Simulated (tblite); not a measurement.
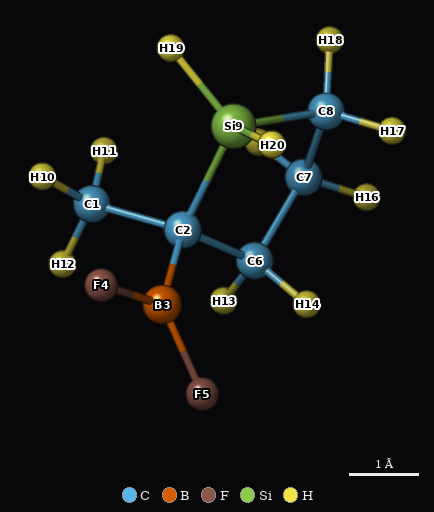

This is the input geometry for a relaxation of C₅H₁₁BF₂Si. The picture is a ball-and-stick view, seen from a free direction.

The calculation used GFN2-xTB geometry optimisation, gas phase in tblite 0.8.0.

```xyz
20

C     1.5624   -1.0474    0.3581
C     0.7048    0.0869   -0.2708
B     1.6554    1.0241   -1.1593
F     2.7713    1.7158   -0.5719
F     1.4307    1.1404   -2.5805
C    -0.4904   -0.4913   -1.0575
C    -1.6531   -0.7581   -0.0978
C    -1.8016    0.4310    0.8581
Si   -0.0889    1.0864    1.0856
H     2.3692   -0.6286    0.9887
H     0.9287   -1.7033    1.0020
H     2.0034   -1.6773   -0.4356
H    -0.2121   -1.4204   -1.5854
H    -0.8390    0.2419   -1.8159
H    -1.4471   -1.6723    0.4964
H    -2.5965   -0.9231   -0.6516
H    -2.4366    1.2147    0.3875
H    -2.2504    0.1075    1.8232
H     0.4414    0.7497    2.4163
H    -0.0569    2.5343    0.8072
```

**What does the optimiser find from here?**

F5 moves most after the best rigid fit: 0.81 Å. By element the largest moves are F 0.81 Å, H 0.21 Å, C 0.08 Å, Si 0.08 Å, B 0.04 Å. Near-neighbour distances that change, for instance: B3–F4 1.438 → 1.326 Å, C2–Si9 1.862 → 1.946 Å, C8–Si9 1.848 → 1.905 Å, C2–B3 1.604 → 1.553 Å. Among the angles between lasting bonds that change: F4–B3–F5 119.0° → 112.9°, C1–C2–B3 108.9° → 113.0°, B3–C2–Si9 110.0° → 106.1°. Among other motions, torsion angles change about C2–B3 by about 35°. The energy falls by 75.6 kJ/mol in 63 geometry steps.

The structure at the end:

```xyz
20

C     1.5304   -1.0767    0.3832
C     0.7406    0.0521   -0.2954
B     1.6395    1.0035   -1.1316
F     2.9108    1.2465   -0.8429
F     1.1822    1.7570   -2.1232
C    -0.4743   -0.5092   -1.0599
C    -1.6049   -0.8189   -0.0820
C    -1.8299    0.4233    0.7844
Si   -0.0962    1.1609    1.0679
H     2.4134   -0.6775    0.8763
H     0.9289   -1.5985    1.1244
H     1.8589   -1.8038   -0.3589
H    -0.1884   -1.4022   -1.6201
H    -0.8226    0.2370   -1.7775
H    -1.3231   -1.6620    0.5504
H    -2.5128   -1.0989   -0.6196
H    -2.4542    1.1360    0.2442
H    -2.3612    0.1749    1.7004
H     0.5037    0.8667    2.3723
H    -0.0464    2.6007    0.8044
```

After the run, drawn alike:

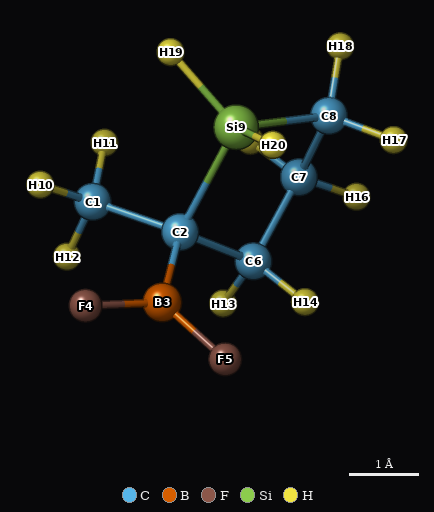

The GFN2-xTB geometry optimisation behind this (20 atoms in its input) needed 0.54 s of wall time on one thread of Arm Neoverse V1, with a peak memory of 0.18 GiB. The host was shared with other jobs, which can slow a run.
